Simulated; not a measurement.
# NbW5 (W on 83 % of the Nb sites, one arrangement): spectral function in the small cell's zone

Aim: the bands of NbW5 (W on 83 % of the Nb sites, one arrangement) unfolded onto the small cell's zone, to see what the second element does to them. Spin–orbit coupling is left out of the bands unless a step names it.

Program: an electronic-structure code. Level of theory: DFT, PBEsol, plane-wave PAW, default files, scalar-relativistic. Results are calculated unless marked as measured.

The structure was built from a prototype and need not be the compound's stable phase.

### 1. The structure

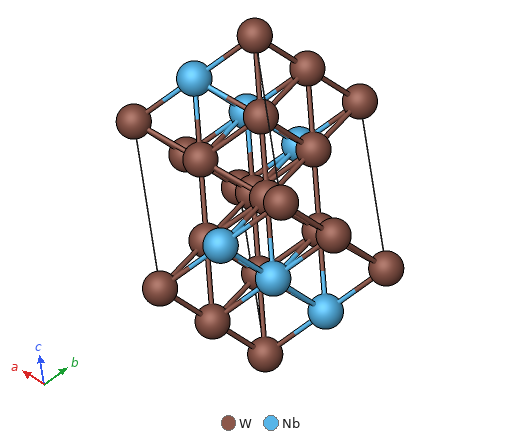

The starting structure, seen from a free direction (tungsten brown, niobium blue). Some periodic images of atoms are drawn too.

As a file:

```cif
data_structure
_symmetry_space_group_name_H-M 'C2/m'
_symmetry_Int_Tables_number 12
_cell_length_a 12.5793
_cell_length_b 2.8859
_cell_length_c 5.7718
_cell_angle_alpha 90.000
_cell_angle_beta 103.263
_cell_angle_gamma 90.000
_cell_volume 203.94
loop_
_atom_site_label
_atom_site_type_symbol
_atom_site_symmetry_multiplicity
_atom_site_Wyckoff_symbol
_atom_site_fract_x
_atom_site_fract_y
_atom_site_fract_z
_atom_site_occupancy
W1 W 4 i 0.33333 0.00000 0.16667 1
W2 W 4 i 0.16667 0.50000 0.33333 1
Nb1 Nb 2 c 0.00000 0.00000 0.50000 1
W3 W 2 a 0.00000 0.00000 0.00000 1
```

### 2. Relaxing the atoms

Atoms near a foreign or missing neighbour move off the ideal sites, so they are relaxed first.

File input.yaml:

```yaml
crystal:
  lattice:
    - [-4.08125, 0.0, 4.08125]
    - [-4.08125, 0.0, -4.08125]
    - [-2.040625, -6.121875, 0.0]
  atoms:
    - { symbol: W, position: [0.3333333333, 0.8333333333, 0.6666666667] }
    - { symbol: W, position: [0.1666666667, 0.6666666667, 0.3333333333] }
    - { symbol: Nb, position: [0.0, 0.5, 0.0] }
    - { symbol: W, position: [0.3333333333, 0.3333333333, 0.6666666667] }
    - { symbol: W, position: [0.1666666667, 0.1666666667, 0.3333333333] }
    - { symbol: W, position: [0.0, 0.0, 0.0] }
    - { symbol: W, position: [0.8333333333, 0.8333333333, 0.6666666667] }
    - { symbol: W, position: [0.6666666667, 0.6666666667, 0.3333333333] }
    - { symbol: Nb, position: [0.5, 0.5, 0.0] }
    - { symbol: W, position: [0.8333333333, 0.3333333333, 0.6666666667] }
    - { symbol: W, position: [0.6666666667, 0.1666666667, 0.3333333333] }
    - { symbol: W, position: [0.5, 0.0, 0.0] }
kpoints:
  mp_grid: { grid: [6, 6, 6] }
scf:
  occupations: { method: fermi_dirac, width: 0.05 }
  n_extra_bands: 14
hamiltonian:
  xc: pbesol
  pseudopotentials: { kind: paw }
output:
  forces: true
relax:
  f_tol: 0.04
  max_steps: 40
```

On the command line:

```console
$ dft run input.yaml --threads 4 --pin off --max-ram 12288MiB --backend cpu --events-out ev --progress --plain --runs-dir out
```

Numbers of over 12 decimals in the logs are rounded to 6 here.

The program printed:

```text
scf.n_extra_bands = 14 over 83 filled bands (N_el = 166.0): the run solves 97 bands
Engine: dft, aarch64-unknown-linux-gnu
Pseudopotentials: kind: paw
Pseudopotential: W, paw, valence charge 14, recommended cutoff 420 eV (normal), W.paw
Pseudopotential: Nb, paw, valence charge 13, recommended cutoff 420 eV (normal), Nb.paw
Functional definition: PBEsol
  exchange = pbesol_x
  correlation = pbesol_c
Crystal: 12 atoms, lattice volume = 203.939 Å³
Basis set: ecut = 420 eV, 3967 PW (Γ), exchange–correlation on 80×80×90 points (8 copies of the dense FFT grid, shifted against one another)
Bands: 97, of which v1, the nominal top of the filled ones, is band 83 counted from 1 (82 counted from 0)
Symmetry: 4 space group operations
Space group: C2/m (ITA 12), of the structure as read, at distance tolerance 5.9e-5 Å
k-points: 112 of 216
Non-local potential: W, projectors of the file, l = 0: 3, l = 1: 2, l = 2: 2, l = 3: 1
Non-local potential: Nb, projectors of the file, l = 0: 3, l = 1: 2, l = 2: 2, l = 3: 1
PAW form: soft (Blöchl's): semilocal exchange-correlation on the pseudo side does not see the compensation charge
PAW frozen core: W, regenerated for the run's functional, and the local potential with it (the file was generated under x = pbe(κ = 0.804, μ = 0.219515), c = pbe(β = 0.066725))
PAW frozen core: Nb, regenerated for the run's functional, and the local potential with it (the file was generated under x = pbe(κ = 0.804, μ = 0.219515), c = pbe(β = 0.066725))
PAW one-centre angular grid: W, 590 points (default); XC on 64 Gauss nodes
PAW one-centre angular grid: Nb, 590 points (default); XC on 64 Gauss nodes
Initial density: superposition of atomic densities (neutral atoms: chi_scale 0, normalization atom), corrected by the library's trained network
Initial wavefunctions: pseudopotential atomic-orbital guess
Functional: x = pbesol(κ = 0.804, μ = 0.123457), c = pbesol(β = 0.046)
SCF iter   1: F=—  HF=-111550.306423 eV  |F-HF|=—  |Δ(HF+E_count)|=         —  Δρ=5.36e-3  dr2=1.67e-1  ethr=1.77e-3  ⟨swp⟩=5.0  Hψ=39811  notcnv=0  defer=12
preconditioner: auto → Kerker (q_TF=auto, 2.636 Å⁻¹)  [metal: Δε(μ)=0.001 eV  Ē_g=3.812 eV  σ=0.050 eV  W_gap=0.00  n_scr=66 (ndim 8)  ℏωp=21.8 eV  f_vac=0.000  D(μ)=17.03/eV (n_scr^D=196)]
SCF iter   2: F=—  HF=-111550.291864 eV  |F-HF|=—  |Δ(HF+E_count)|=   1.46e-2  Δρ=2.67e-3  dr2=3.59e-2  ethr=1.00e-4  ⟨swp⟩=1.0  Hψ=12547  notcnv=0  defer=40
SCF iter   3: F=—  HF=-111550.288522 eV  |F-HF|=—  |Δ(HF+E_count)|=   3.34e-3  Δρ=3.97e-4  dr2=2.54e-4  ethr=2.16e-5  ⟨swp⟩=2.0  Hψ=12431  notcnv=0  defer=40
iter 4 did not close the SCF: its close was put off for the readings that it lacked (scf_convergence_deferred on its scf_iter line)
SCF iter   4: F=-111550.288474 eV  HF=-111550.288485 eV  |F-HF|=1.14e-5  |Δ(HF+E_count)|=   3.73e-5  Δρ=6.17e-5  dr2=1.53e-5  ethr=1.53e-7  ⟨swp⟩=2.0  Hψ=15031  notcnv=0  defer=40
iter 5 did not close the SCF: its close was put off for the readings that it lacked (scf_convergence_deferred on its scf_iter line)
SCF iter   5: F=-111550.288483 eV  HF=-111550.288483 eV  |F-HF|=3.85e-7  |Δ(HF+E_count)|=   2.27e-6  Δρ=1.58e-5  dr2=6.45e-7  ethr=9.22e-9  ⟨swp⟩=2.0  Hψ=14208  notcnv=0  defer=40
SCF iter   6: F=-111550.288483 eV  HF=-111550.288483 eV  |F-HF|=9.62e-9  |Δ(HF+E_count)|=   1.53e-7  Δρ=3.08e-6  dr2=2.09e-8  ethr=3.88e-10  ⟨swp⟩=1.1  Hψ=25987  notcnv=0
SCF 1 converged in 6 iterations: F = -111550.288483 eV  dr2 = 2.09e-8
  greatest PAW one-centre occupation: 1.000 electrons in one spin orbital (limit 2), on the W atom at site 11 (counted from 0), in its partial waves of l = 0
relax step   1: F+E_penalty+E_count = -111550.28848277 eV  Δ(F+E_penalty+E_count) = +0.000e0 eV  max|allowed force component| = 5.703e-1 eV/Å  Δτ_max = 0.0000 Å  (6 SCF iters, dr2 threshold 4.00e-5 eV, accepted)
Initial density: handed on by an earlier stage of this run
Initial wavefunctions: those handed on with the density
SCF iter   1: F=—  HF=-111550.503318 eV  |F-HF|=—  |Δ(HF+E_count)|=         —  Δρ=2.60e-2  dr2=6.58e0  ethr=3.10e-3  ⟨swp⟩=5.2  Hψ=24964  notcnv=0  defer=20
preconditioner: auto → Kerker (q_TF=auto, 2.636 Å⁻¹)  [metal: Δε(μ)=0.006 eV  Ē_g=3.908 eV  σ=0.050 eV  W_gap=0.03  n_scr=66 (ndim 8)  ℏωp=21.8 eV  f_vac=0.000  D(μ)=17.80/eV (n_scr^D=208)]
SCF iter   2: F=—  HF=-111550.108458 eV  |F-HF|=—  |Δ(HF+E_count)|=   3.95e-1  Δρ=1.33e-2  dr2=1.63e0  ethr=3.10e-3  ⟨swp⟩=1.0  Hψ=12545  notcnv=0  defer=41
SCF iter   3: F=—  HF=-111549.968168 eV  |F-HF|=—  |Δ(HF+E_count)|=   1.40e-1  Δρ=1.85e-3  dr2=6.86e-3  ethr=9.82e-4  ⟨swp⟩=2.4  Hψ=13509  notcnv=0  defer=171
SCF iter   4: F=—  HF=-111549.967058 eV  |F-HF|=—  |Δ(HF+E_count)|=   1.11e-3  Δρ=3.58e-4  dr2=4.48e-4  ethr=4.13e-6  ⟨swp⟩=2.0  Hψ=15425  notcnv=0  defer=198
iter 5 did not close the SCF: its close was put off for the readings that it lacked (scf_convergence_deferred on its scf_iter line)
SCF iter   5: F=-111549.967009 eV  HF=-111549.967016 eV  |F-HF|=6.79e-6  |Δ(HF+E_count)|=   4.19e-5  Δρ=6.85e-5  dr2=1.13e-5  ethr=2.70e-7  ⟨swp⟩=2.0  Hψ=14221  notcnv=0  defer=198
SCF iter   6: F=-111549.967014 eV  HF=-111549.967015 eV  |F-HF|=4.67e-7  |Δ(HF+E_count)|=   1.07e-6  Δρ=1.58e-5  dr2=7.44e-7  ethr=6.79e-9  ⟨swp⟩=2.3  Hψ=34842  notcnv=0
SCF 2 converged in 6 iterations: F = -111549.967014 eV  dr2 = 7.44e-7
relax step   2: F+E_penalty+E_count = -111549.96701436 eV  Δ(F+E_penalty+E_count) = +3.215e-1 eV  max|allowed force component| = 1.264e0 eV/Å  Δτ_max = 0.1481 Å  (6 SCF iters, dr2 threshold 2.03e-5 eV, rejected (line search))
iter 1 solved again at ethr=1.62e-3 eV; its pass at ethr=3.10e-3 eV (dr2=2.68e0 eV) is discarded
SCF iter   1: F=—  HF=-111550.635549 eV  |F-HF|=—  |Δ(HF+E_count)|=         —  Δρ=1.82e-2  dr2=2.66e0  ethr=1.62e-3  ⟨swp⟩=1.0  Hψ=36826  notcnv=0  defer=30
preconditioner: auto → Kerker (q_TF=auto, 2.636 Å⁻¹)  [metal: Δε(μ)=0.002 eV  Ē_g=3.825 eV  σ=0.050 eV  W_gap=0.01  n_scr=66 (ndim 8)  ℏωp=21.8 eV  f_vac=0.000  D(μ)=16.81/eV (n_scr^D=196)]
SCF iter   2: F=—  HF=-111550.455509 eV  |F-HF|=—  |Δ(HF+E_count)|=   1.80e-1  Δρ=9.26e-3  dr2=6.57e-1  ethr=1.61e-3  ⟨swp⟩=1.1  Hψ=10713  notcnv=0  defer=31
SCF iter   3: F=—  HF=-111550.388035 eV  |F-HF|=—  |Δ(HF+E_count)|=   6.75e-2  Δρ=1.40e-3  dr2=6.03e-3  ethr=3.96e-4  ⟨swp⟩=2.6  Hψ=14460  notcnv=0  defer=122
SCF iter   4: F=—  HF=-111550.386897 eV  |F-HF|=—  |Δ(HF+E_count)|=   1.14e-3  Δρ=2.15e-4  dr2=1.51e-4  ethr=3.63e-6  ⟨swp⟩=2.0  Hψ=14757  notcnv=0  defer=143
SCF iter   5: F=—  HF=-111550.386884 eV  |F-HF|=—  |Δ(HF+E_count)|=   1.30e-5  Δρ=5.02e-5  dr2=6.96e-6  ethr=9.11e-8  ⟨swp⟩=2.0  Hψ=14675  notcnv=0  defer=143
SCF iter   6: F=—  HF=-111550.386633 eV  |F-HF|=—  |Δ(HF+E_count)|=   2.51e-4  Δρ=9.32e-6  dr2=2.21e-7  ethr=4.19e-9  ⟨swp⟩=2.0  Hψ=14647  notcnv=0  defer=160
SCF iter   7: F=-111550.386633 eV  HF=-111550.386633 eV  |F-HF|=2.79e-9  |Δ(HF+E_count)|=   3.57e-8  Δρ=1.67e-6  dr2=5.84e-9  ethr=6.02e-11  ⟨swp⟩=4.0  Hψ=34112  notcnv=0
SCF 3 converged in 7 iterations: F = -111550.386633 eV  dr2 = 5.84e-9
relax step   3: F+E_penalty+E_count = -111550.38663300 eV  Δ(F+E_penalty+E_count) = -9.815e-2 eV  max|allowed force component| = 2.132e-1 eV/Å  Δτ_max = 0.0736 Å  (7 SCF iters, accepted)
[... from here on, the SCF cycles and remarks between the steps are left out ...]
relax step   4: F+E_penalty+E_count = -111550.40497639 eV  Δ(F+E_penalty+E_count) = -1.834e-2 eV  max|allowed force component| = 1.290e-1 eV/Å  Δτ_max = 0.0394 Å  (6 SCF iters, dr2 threshold 2.84e-6 eV, accepted)
relax step   5: F+E_penalty+E_count = -111550.41255029 eV  Δ(F+E_penalty+E_count) = -7.574e-3 eV  max|allowed force component| = 1.133e-1 eV/Å  Δτ_max = 0.0199 Å  (6 SCF iters, dr2 threshold 2.32e-6 eV, accepted)
relax step   6: F+E_penalty+E_count = -111550.42860265 eV  Δ(F+E_penalty+E_count) = -1.605e-2 eV  max|allowed force component| = 7.040e-2 eV/Å  Δτ_max = 0.0275 Å  (6 SCF iters, dr2 threshold 4.69e-6 eV, accepted)
relax step   7: F+E_penalty+E_count = -111550.57622299 eV  Δ(F+E_penalty+E_count) = -1.476e-1 eV  max|allowed force component| = 2.520e-1 eV/Å  Δτ_max = 0.1018 Å  (6 SCF iters, dr2 threshold 1.91e-6 eV, accepted)
relax step   8: F+E_penalty+E_count = -111550.94921114 eV  Δ(F+E_penalty+E_count) = -3.730e-1 eV  max|allowed force component| = 2.257e-1 eV/Å  Δτ_max = 0.1577 Å  (6 SCF iters, dr2 threshold 2.45e-5 eV, accepted)
relax step   9: F+E_penalty+E_count = -111550.83123353 eV  Δ(F+E_penalty+E_count) = +1.180e-1 eV  max|allowed force component| = 7.158e-1 eV/Å  Δτ_max = 0.1939 Å  (6 SCF iters, dr2 threshold 4.09e-5 eV, rejected (line search))
relax step  10: F+E_penalty+E_count = -111551.04292004 eV  Δ(F+E_penalty+E_count) = -9.371e-2 eV  max|allowed force component| = 1.942e-1 eV/Å  Δτ_max = 0.0970 Å  (6 SCF iters, accepted)
relax step  11: F+E_penalty+E_count = -111551.03952377 eV  Δ(F+E_penalty+E_count) = +3.396e-3 eV  max|allowed force component| = 1.399e-1 eV/Å  Δτ_max = 0.0383 Å  (6 SCF iters, dr2 threshold 2.79e-5 eV, rejected (line search))
relax step  12: F+E_penalty+E_count = -111551.05286243 eV  Δ(F+E_penalty+E_count) = -9.942e-3 eV  max|allowed force component| = 8.596e-2 eV/Å  Δτ_max = 0.0191 Å  (6 SCF iters, accepted)
SCF iter   1: F=—  HF=-111551.056427 eV  |F-HF|=—  |Δ(HF+E_count)|=         —  Δρ=1.42e-3  dr2=4.14e-3  ethr=2.77e-5  ⟨swp⟩=2.7  Hψ=19304  notcnv=0  defer=184
preconditioner: auto → Kerker (q_TF=auto, 2.636 Å⁻¹)  [metal: Δε(μ)=0.002 eV  Ē_g=4.113 eV  σ=0.050 eV  W_gap=0.01  n_scr=66 (ndim 8)  ℏωp=21.8 eV  f_vac=0.000  D(μ)=9.91/eV (n_scr^D=82)]
SCF iter   2: F=—  HF=-111551.056041 eV  |F-HF|=—  |Δ(HF+E_count)|=   3.87e-4  Δρ=8.21e-4  dr2=1.29e-3  ethr=2.50e-6  ⟨swp⟩=1.0  Hψ=12544  notcnv=0  defer=184
SCF iter   3: F=—  HF=-111551.055827 eV  |F-HF|=—  |Δ(HF+E_count)|=   2.13e-4  Δρ=8.54e-5  dr2=1.53e-5  ethr=7.77e-7  ⟨swp⟩=2.0  Hψ=13042  notcnv=0  defer=184
SCF iter   4: F=—  HF=-111551.055518 eV  |F-HF|=—  |Δ(HF+E_count)|=   3.09e-4  Δρ=1.62e-5  dr2=7.06e-7  ethr=9.23e-9  ⟨swp⟩=2.1  Hψ=16151  notcnv=0  defer=184
iter 5 did not close the SCF: its close was put off for the readings that it lacked (scf_convergence_deferred on its scf_iter line)
SCF iter   5: F=-111551.055518 eV  HF=-111551.055518 eV  |F-HF|=3.63e-8  |Δ(HF+E_count)|=   1.04e-7  Δρ=3.87e-6  dr2=5.14e-8  ethr=4.25e-10  ⟨swp⟩=2.0  Hψ=14753  notcnv=0  defer=184
SCF iter   6: F=-111551.055518 eV  HF=-111551.055518 eV  |F-HF|=1.31e-9  |Δ(HF+E_count)|=   9.68e-9  Δρ=8.94e-7  dr2=2.16e-9  ethr=3.09e-11  ⟨swp⟩=2.0  Hψ=33998  notcnv=0
SCF 13 converged in 6 iterations: F = -111551.055518 eV  dr2 = 2.16e-9
relax step  13: F+E_penalty+E_count = -111551.05551777 eV  Δ(F+E_penalty+E_count) = -2.655e-3 eV  max|allowed force component| = 2.276e-2 eV/Å  Δτ_max = 0.0155 Å  (6 SCF iters, accepted)
NSCF: frozen V_eff on 112 k-points
the search or the solves at the SCF's close seem to have found levels that the self-consistency loop had missed (the run counts 2). By its estimate they hold under 1e-12 electrons; where the run keeps them, the occupations were computed again with them
SCF converged after 6 iterations
Free energy (F): -111551.055518 eV
Harris-Foulkes:  -111551.055518 eV  (|F-HF|=1.31e-9)
Internal energy: -111550.973532 eV  (E = F + TS)
E sigma→0 (E₀):  -111551.014525 eV
Entropy (-TS):   -0.081986 eV (-6.832 meV/atom)
Fermi energy:    20.243495 eV
--- Per-component energies (eV) ---
  E_band       = -1168.999815
  E_kinetic    = 5275.364238
  E_local      = -7973.451860  (includes V_loc(G=0)·N_el)
  E_nonlocal   = 278.698537
  E_hartree    = 2769.498951
  E_xc         = -2992.440637
  E_vxc        = -2800.188409  (∫ρ·V_xc dr)
  E_paw        = -90395.807081  (= ΣΔE_a)
  E_vpaw       = -1488.419692  (= ΣTr[D̂ρ^β])
  E_aug_tail   = -0.000595  (compensation charges beyond the density's cutoff)
  E_ewald      = -18515.430425
  E_core_change = 2.595340  (= ΣΔE_core)
  E_smearing   = -0.081986  (= −TS)
  E_closure    = 0.000000  (closes the sum)
  Σ components = -111551.055518   (vs F -111551.055518, Δ=0.00e0)
--- Forces (eV/Å), atoms counted from 1 ---
  atom   1  W      0.00403269    -0.00787678    -0.00429995
  atom   2  W     -0.00138888    -0.00066601     0.02275881
  atom   3  Nb     0.00000000     0.00000000     0.00000000
  atom   4  W      0.00138888     0.00066601    -0.02275881
  atom   5  W     -0.00403269     0.00787678     0.00429995
  atom   6  W      0.00000000     0.00000000     0.00000000
  atom   7  W      0.00403269    -0.00787678    -0.00429995
  atom   8  W     -0.00138888    -0.00066601     0.02275881
  atom   9  Nb     0.00000000     0.00000000    -0.00000000
  atom  10  W      0.00138888     0.00066601    -0.02275881
  atom  11  W     -0.00403269     0.00787678     0.00429995
  atom  12  W      0.00000000     0.00000000     0.00000000
  max |Σ_I F_I| component: 8.67e-19 eV/Å
--- Band table (eV; the first three rows and the last of 112) ---
  k-point 0: bands = [... 79 lower, 20.0712, 20.0915, 20.4006, 20.4504, 20.6574, 20.7202, 20.8527, 20.9453, ... 10 higher]
  k-point 1: bands = [... 79 lower, 19.8781, 19.9693, 20.2168, 20.5537, 20.6725, 20.7767, 20.9433, 20.9741, ... 10 higher]
  k-point 2: bands = [... 79 lower, 19.8453, 20.0083, 20.2667, 20.5852, 20.6051, 20.7376, 20.8694, 21.0218, ... 10 higher]
  k-point 111: bands = [... 79 lower, 19.0806, 19.6881, 19.6881, 20.1940, 20.1940, 20.9385, 20.9385, 20.9756, ... 10 higher]
--- Relaxed structure (13 steps of the walk, 10 accepted, 0 SCFs on fresh bases) ---
  F+E_penalty+E_count = -111551.05551777 eV   max|allowed force component| = 2.276e-2 eV/Å
  atoms:
    - { symbol: W, position: [0.268647, 0.838990, 0.668568] }
    - { symbol: W, position: [0.097653, 0.672719, 0.335938] }
    - { symbol: Nb, position: [0.0, 0.5, 0] }
    - { symbol: W, position: [0.402347, 0.327281, 0.664062] }
    - { symbol: W, position: [0.231353, 0.161010, 0.331432] }
    - { symbol: W, position: [0, 0, 0] }
    - { symbol: W, position: [0.768647, 0.838990, 0.668568] }
    - { symbol: W, position: [0.597653, 0.672719, 0.335938] }
    - { symbol: Nb, position: [0.5, 0.5, 0] }
    - { symbol: W, position: [0.902347, 0.327281, 0.664062] }
    - { symbol: W, position: [0.731353, 0.161010, 0.331432] }
    - { symbol: W, position: [0.5, 0.0, 0] }
```

Wall time 4.7 min (4 threads of Arm Neoverse V2, shared host); peak memory 1.8 GiB; 19 min of CPU time.

Step by step:

| step | energy less that of the first step (eV) | largest force component (eV/Å) |
| --- | --- | --- |
| 1 | 0.0000 | 0.5703 |
| 2 | 0.3215 | 1.2641 |
| 3 | -0.0982 | 0.2132 |
| 4 | -0.1165 | 0.1290 |
| 5 | -0.1241 | 0.1133 |
| 6 | -0.1401 | 0.0704 |
| 7 | -0.2877 | 0.2520 |
| 8 | -0.6607 | 0.2257 |
| 9 | -0.5428 | 0.7158 |
| 10 | -0.7544 | 0.1942 |
| 11 | -0.7510 | 0.1399 |
| 12 | -0.7644 | 0.0860 |
| 13 | -0.7670 | 0.0228 |

Relaxation steps 2, 9, 11 were tried and not accepted.

Forces are held to the 4 operations that the run works with; a distortion that breaks them can't arise in this run.

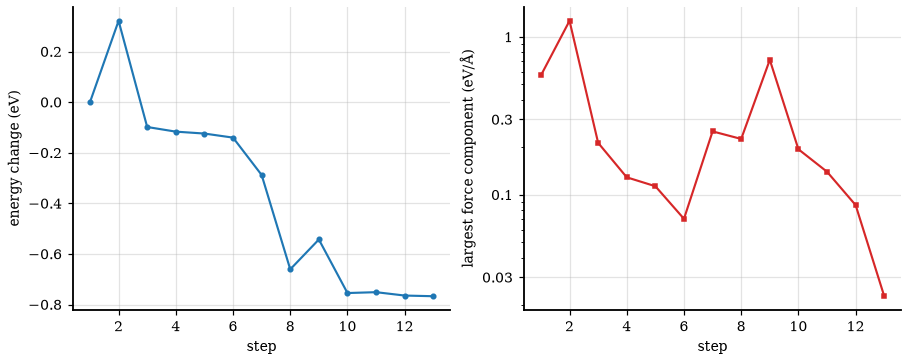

Energy and largest force along the relaxation.

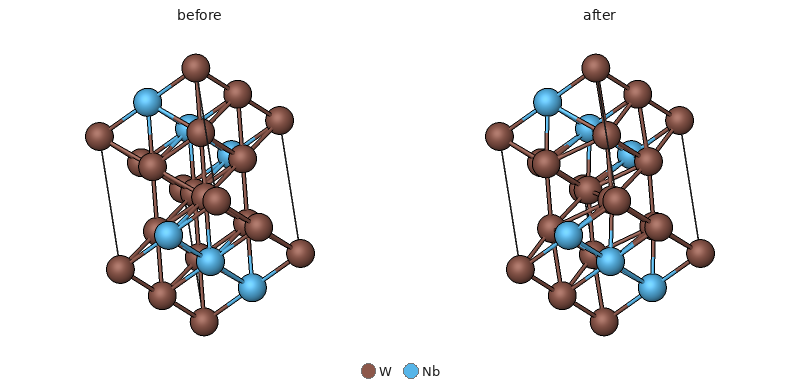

The structure before and after the relaxation, drawn at the same scale.

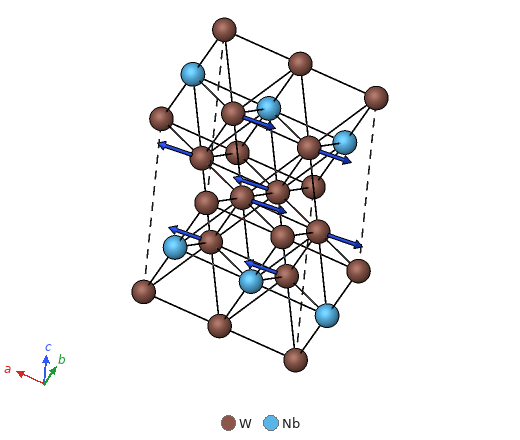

Displacements in the relaxation, exaggerated; the longest in the cell stands for 0.40 Å. Some periodic images of atoms are drawn too.

The atoms that moved most (Å):

| atom | dx | dy | dz | length |
| --- | --- | --- | --- | --- |
| W8 | 0.252 | -0.016 | -0.306 | 0.397 |
| W4 | -0.252 | 0.016 | 0.306 | 0.397 |
| W2 | 0.252 | -0.016 | -0.306 | 0.397 |
| W10 | -0.252 | 0.016 | 0.306 | 0.397 |
| W1 | 0.237 | -0.012 | -0.287 | 0.372 |
| W7 | 0.237 | -0.012 | -0.287 | 0.372 |
| W11 | -0.237 | 0.012 | 0.287 | 0.372 |
| W5 | -0.237 | 0.012 | 0.287 | 0.372 |

This step gave:

```yaml
free_energy: -111551.0555 eV
energy_at_zero_smearing: -111551.0145 eV
smearing_term_ts: 0.08199 eV
fermi_energy: 20.24 eV
symmetry_operations: 4
```

The relaxation ends 64 meV an atom lower, with a largest force component of 0.023 eV/Å.

(Continued in part 2 of 2.)

[Logs are printed without paths, hosts, clocks, repeated set-up lines and the standing remarks that a program may print on its own settings, such as how far it seeks lower states.]

[Hosts, paths, dates, database ids (printed as entryN), source tags and the programs' standing remarks are cut or masked in the printed files.]

[Maps of the electrostatic potential energy from the program leave out the sawtooth potential of an applied field or a dipole correction, so their vacuum need not be flat; work functions include it.]
